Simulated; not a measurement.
## Electronic structure of NdSi3 in real space

```cif
data_structure
_symmetry_space_group_name_H-M 'P 1'
_symmetry_Int_Tables_number 1
_cell_length_a 8.2039
_cell_length_b 8.2412
_cell_length_c 4.1757
_cell_angle_alpha 90.153
_cell_angle_beta 90.000
_cell_angle_gamma 90.000
_cell_volume 282.32
loop_
_atom_site_label
_atom_site_type_symbol
_atom_site_fract_x
_atom_site_fract_y
_atom_site_fract_z
_atom_site_occupancy
Nd1 Nd 0.00000 0.00000 0.00000 1
Nd2 Nd 0.50000 0.50000 0.00000 1
Si1 Si 0.25000 0.25000 0.00000 1
Si2 Si 0.75000 0.75000 0.00000 1
Si3 Si 0.00000 0.25000 0.50000 1
Si4 Si 0.50000 0.75000 0.50000 1
Si5 Si 0.25000 0.00000 0.50000 1
Si6 Si 0.75000 0.50000 0.50000 1
Nd3 Nd 0.50000 0.00000 0.00000 1
Nd4 Nd 0.00000 0.50000 0.00000 1
Si7 Si 0.75000 0.25000 0.00000 1
Si8 Si 0.25000 0.75000 0.00000 1
Si9 Si 0.50000 0.25000 0.50000 1
Si10 Si 0.00000 0.75000 0.50000 1
Si11 Si 0.75000 0.00000 0.50000 1
Si12 Si 0.25000 0.50000 0.50000 1
```

Space group P2/m (the run itself found C2/m); started from the AuCu3 prototype, which need not be the ambient phase; the SCF solution may not be the lowest one; no Hubbard U on the f states and no spin–orbit coupling; spin-polarised.

These are results of an electronic-structure code, DFT PBE, scalar-relativistic, plane waves, PAW, not measurements.

In a PAW calculation such maps are meaningful between the atoms, not at the nuclei.

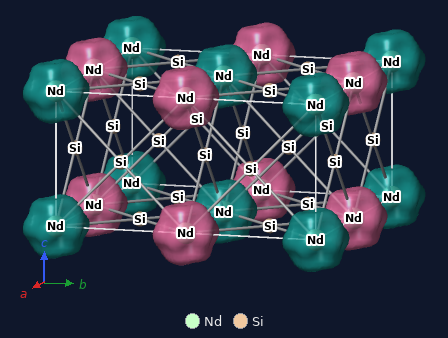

Figure 1. Isosurfaces of the magnetisation density (up minus down) at +0.1 (teal) and −0.1 e/Å³ (pink), seen slightly off an axis. Sticks mark near contacts.

**Describe the spin distribution.**

The largest spin moments sit on Nd: +3.0 μB (×2) and −3.0 μB (×2) in one cell of 16 atoms: antiferromagnetic in this solution, which needn't be the ground state, with some nearest magnetic neighbours parallel and some opposed. The cell of the calculation (8 atoms) carries 0.0 μB of net spin moment.

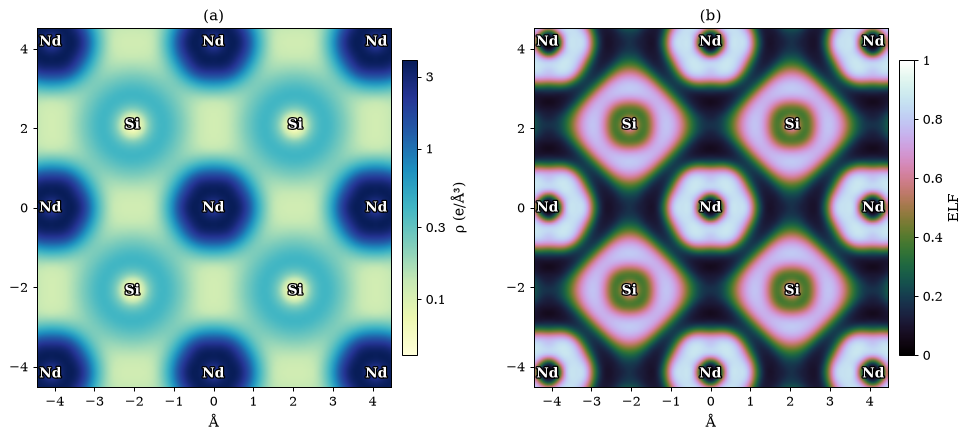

Figure 2. (a) valence pseudo-density; (b) ELF on the (010) plane of the cell of the magnetic structure.

**What do the fields say about this system?**

- The section cuts through Nd and Si sites.
- Nd–Si (2.93 Å): ρ at the midpoint is about 0.24 e/Å³; the ELF peaks at about 0.75 in the valence shell of Si, 0.9 Å from its nucleus, and drops to about 0.20 between the two atoms.
- Between the atoms the lowest density in this plane is 0.11 e/Å³.
- The features right at Nd lie inside the PAW spheres, where the map follows smoothed inner orbitals and isn't to be read closely.

**What Bader charges does the calculation give?**

Electrons move from Nd towards Si. Bader charges: Nd +1.06 and Si −0.35 e.

Time and hardware: the run behind this (8 atoms in its input, 3 SCF iterations) needed 2.8 min on 2 threads of Arm Neoverse V2, with a peak memory of 2.3 GiB. Command: `dft run input.yaml --threads 2 --pin off --max-ram 2662MiB --backend cpu --events-out ev --progress --plain --runs-dir out`. The host was shared, so the time is rough. The program was a development build.
